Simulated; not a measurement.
# PtSeS: electron bands

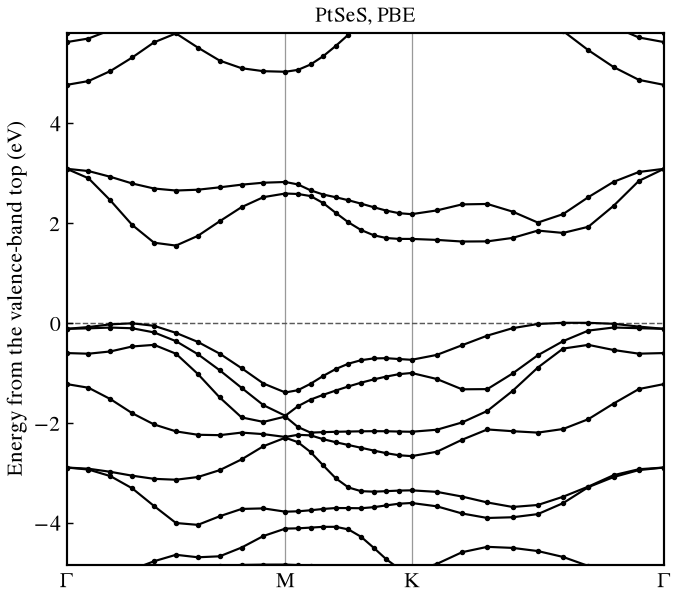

A single layer of PtSeS with a hexagonal cell, 2.6 Å from its lowest to its highest nuclei; a = 3.624 Å in the plane. The plot shows bands taken from a PBE calculation by the program (a plane-wave cutoff of 420 eV and 6 × 6 × 1 k-points). Dots are the computed points. Zero is the top of the valence band.

On the lines shown, the highest filled state is between Γ and K (about 40 % of the way from Γ), the lowest empty one between Γ and M (about 50 % of the way from Γ). That makes an indirect gap of 1.55 eV. Vertical transitions start at 1.66 eV, between Γ and M (about 40 % of the way from Γ). Another maximum, between Γ and M (about 30 % of the way from Γ), lies only 10 meV lower. Gaps from PBE tend to fall short of measured ones, often by a third or more. Spin–orbit coupling is left out.

The run (SCF and bands, PBE, PtSeS, 3 atoms, k-mesh 6×6×1, cutoff 420 eV) took 4.3 s on 4 threads of Arm Neoverse V2, shared host.
